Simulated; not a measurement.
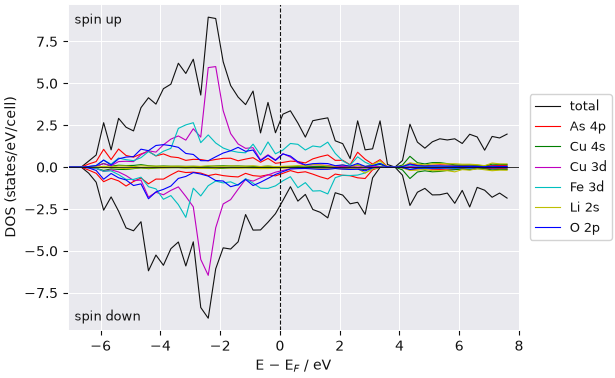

Density of states. Energies are counted from the Fermi level. The partial curves are projected on Löwdin-orthogonalised atomic shells; they sum to less than the total at higher energies, where shells without a projector contribute. Spin-down states are drawn negative.

System: LiFeCuAsO (interface cell), 10 atoms in the cell.

```xyz
10
Lattice="5.8666 -0.0154 -0.0109 0.1930 3.3912 -0.0153 -0.0139 -0.0329 7.4665" Properties=species:S:1:pos:R:3 pbc="T T T"
Fe    1.0686    1.4240    1.1934
Fe    1.1823    3.1048    3.6124
Li    5.6233    3.0624    1.1169
Li    2.4868    1.3703    3.6181
As    2.5655    3.0963    1.1789
As    5.5566    1.3771    3.6311
O     1.2964    0.4937    6.0970
O     4.2432    0.8820    5.6990
Cu    2.9644    1.1630    7.0273
Cu    5.7611    2.3513    5.9170
```

Method: DFT with r2SCAN, PAW plane waves, spin-polarised, 3×5×3 k mesh, 500 eV cutoff, Gaussian smearing of 0.072 eV.

Q: What is the density of states at the Fermi level?

A: It is a metal. The density of states at the Fermi level is about 5 per eV and cell (mean within 0.25 eV), or 0.5 per atom.

Q: How spin-polarised are the states at the Fermi level?

A: At the Fermi level spin up gives about 2.6 and spin down about 2.4 states per eV, a polarisation (up − down)/(up + down) of about 0.0.

Q: What carries the states at the Fermi level?

A: By projected weight, the states within 0.3 eV of the Fermi level are Fe 3d (40 %), O 2p (20 %), Cu 3d (20 %) and As 4p (15 %).

Q: Is the cell magnetic? Give the net moment.

A: The two spin channels differ: the cell has a net moment of 1.3 μB, with spin down in the majority. Local moments are larger (6.6 μB in all) and partly cancel.

Q: Where is the centre of the Cu 3d band?

A: Over the range shown, the centre of the Cu 3d weight lies 2.5 eV below the Fermi level, and the shell is essentially full.

Some starting moments didn't survive the run.

The run behind this (10 atoms in its input) took 68 s of wall time on 2 threads (processor not recorded). The program was a development build.
